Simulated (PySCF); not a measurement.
# Run report: C5H8Si, NMR shielding calculation

System: C5H8Si.
Method: GIAO PBE0/pcSseg-1 NMR shielding, non-relativistic, IEF-PCM water (PySCF 2.14.0).

The geometry comes from this level: PBE0-D3(BJ)/def2-SVP. Figures and captions count atoms from 1; the log counts them from 0 in places.

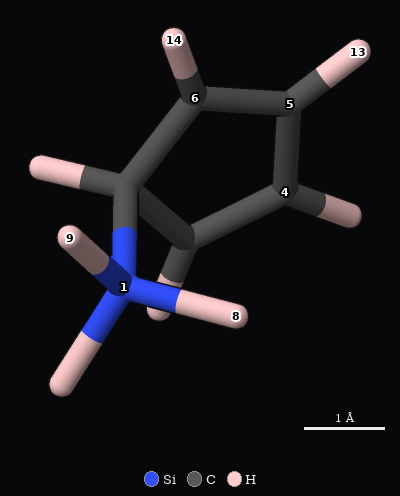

Fig. 1: The structure as given in the input (stick view, seen at a tilt; atoms are numbered from 1 in the order of the input). Bond lengths as drawn: C–C 1.36 to 1.48 Å, C–H 1.09 to 1.10 Å, C–Si 1.91 Å and H–Si 1.49 to 1.50 Å.

### Input
```
{"job": {"kind": "nmr", "xc": "PBE0", "basis": "pcSseg-1", "solvent": "water", "pop": false}, "charge": 0, "multiplicity": 1}
Si     1.809921    -0.193748     0.394165
C      0.326403     0.235591    -0.736427
C     -0.464879     1.249506     0.003386
C     -1.603667     0.662922     0.461649
C     -1.649761    -0.709779     0.001168
C     -0.539423    -0.969309    -0.740912
H      2.695908     1.002086     0.545794
H      1.293509    -0.623344     1.724032
H      2.619283    -1.289386    -0.224291
H      0.749305     0.546780    -1.706445
H     -0.142529     2.277216     0.175376
H     -2.362830     1.139387     1.083834
H     -2.448683    -1.418091     0.225878
H     -0.283235    -1.910304    -1.229372
```

The first line tells a small driver script what to run in PySCF; the rest is the geometry in Å.

Machine: 1 CPU thread, shared host.

Command:
```bash
OMP_NUM_THREADS=1 python <driver script> task.json out
```

### Output
```
coarse grid: 12016 points
cycle   1  E = -484.3377690598  dE =  6.997e-01  |g| = 3.447e-01  |ddm| = 3.378e+00
cycle   2  E = -484.3314977691  dE =  6.271e-03  |g| = 3.859e-01  |ddm| = 7.162e-01
cycle   3  E = -484.3709646431  dE = -3.947e-02  |g| = 2.590e-02  |ddm| = 3.942e-01
cycle   4  E = -484.3710842991  dE = -1.197e-04  |g| = 1.352e-02  |ddm| = 3.231e-02
cycle   5  E = -484.3711191043  dE = -3.481e-05  |g| = 6.217e-03  |ddm| = 1.437e-02
cycle   6  E = -484.3711285775  dE = -9.473e-06  |g| = 9.791e-04  |ddm| = 5.374e-03
final grid: 110944 points
cycle   7  E = -484.4065719143  dE = -2.040e-05  |g| = 6.497e-03  |ddm| = 3.092e-02
cycle   8  E = -484.4065669707  dE =  4.944e-06  |g| = 7.936e-03  |ddm| = 1.362e-02
cycle   9  E = -484.4065833626  dE = -1.639e-05  |g| = 5.992e-04  |ddm| = 7.199e-03
cycle  10  E = -484.4065834305  dE = -6.789e-08  |g| = 2.793e-04  |ddm| = 6.754e-04
cycle  11  E = -484.4065834506  dE = -2.019e-08  |g| = 3.883e-05  |ddm| = 2.479e-04
cycle  12  E = -484.4065834510  dE = -3.047e-10  |g| = 1.428e-05  |ddm| = 4.575e-05
```

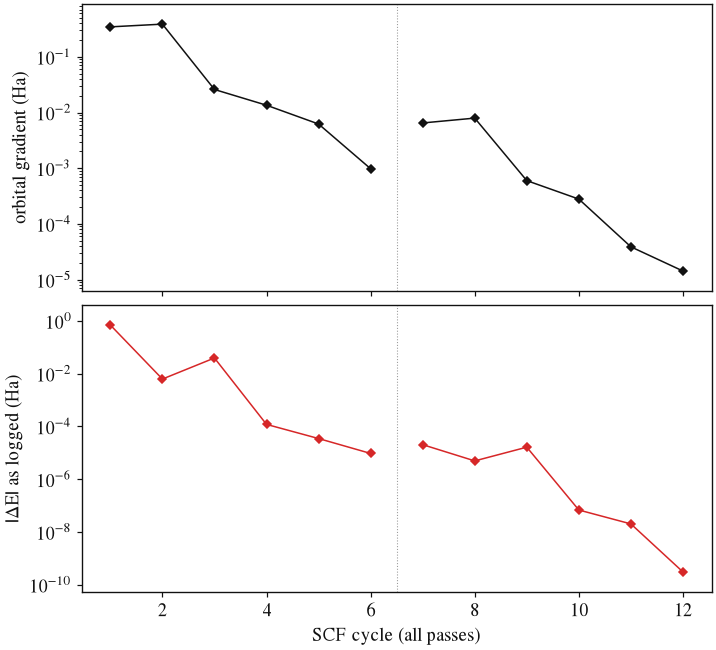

Fig. 2: Convergence of the self-consistent field: orbital gradient and size of the energy change against the SCF cycle. The dotted line marks the change from a coarse to the final integration grid. The first 6 cycles use a coarse grid, the final grid takes over at cycle 7, and the field converges after 12 cycles in all.

```
converged SCF energy = -484.4065834510

GIAO shielding tensors (ppm)
atom      isotropic    diamagn.    paramagn.     s11        s22        s33       span
  0 Si     405.977     878.549    -472.571    349.736    401.720    466.476    116.740
  1 C      135.980     252.709    -116.729    116.702    142.108    149.130     32.427
  2 C       40.679     254.971    -214.292    -64.040     29.885    156.193    220.232
  3 C       46.574     253.143    -206.569    -52.495     42.430    149.788    202.283
  4 C       46.574     253.147    -206.573    -52.503     42.433    149.791    202.294
  5 C       40.698     254.977    -214.279    -64.029     29.926    156.195    220.224
  6 H       26.917      28.465      -1.549     23.355     24.779     32.615      9.259
  7 H       28.908      28.519       0.389     24.790     27.781     34.153      9.363
  8 H       26.916      28.465      -1.549     23.356     24.778     32.613      9.257
  9 H       27.285      29.495      -2.210     23.259     24.938     33.659     10.400
 10 H       24.215      31.398      -7.183     22.515     24.028     26.102      3.586
 11 H       24.226      30.409      -6.183     22.376     23.414     26.888      4.512
 12 H       24.226      30.409      -6.183     22.375     23.414     26.889      4.514
 13 H       24.215      31.399      -7.184     22.516     24.028     26.102      3.586
```

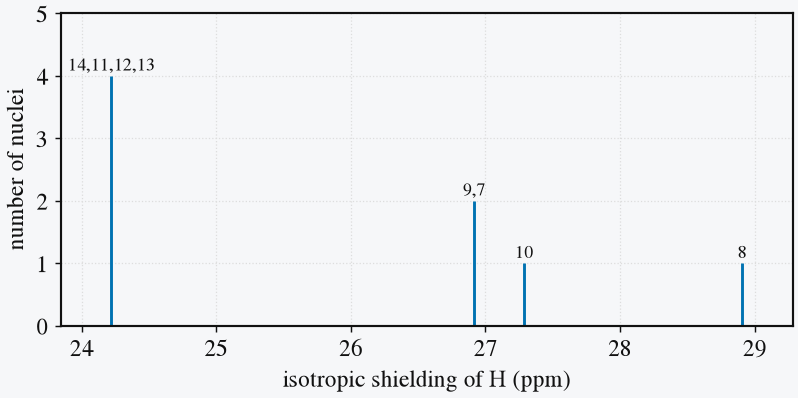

Fig. 3: Isotropic shieldings of the hydrogen nuclei in this fixed geometry, labelled by atom number; shielding grows to the right, so chemical shift grows to the left. The least shielded is H14 (24.2 ppm), the most shielded H8 (28.9 ppm).

### Summary

- outcome: converged
- total energy: −484.406583 hartree
- HOMO: −6.53 eV
- LUMO: −0.60 eV
- dipole moment: 0.63 D
- isotropic shielding, Si: 406.0 ppm
- isotropic shielding, C: 40.7 to 136.0 ppm
- isotropic shielding, H: 24.2 to 28.9 ppm
- wall time: 11 s
- peak memory: 0.84 GiB

Hardware used: one thread of Arm Neoverse V2. The machine was shared with other jobs.
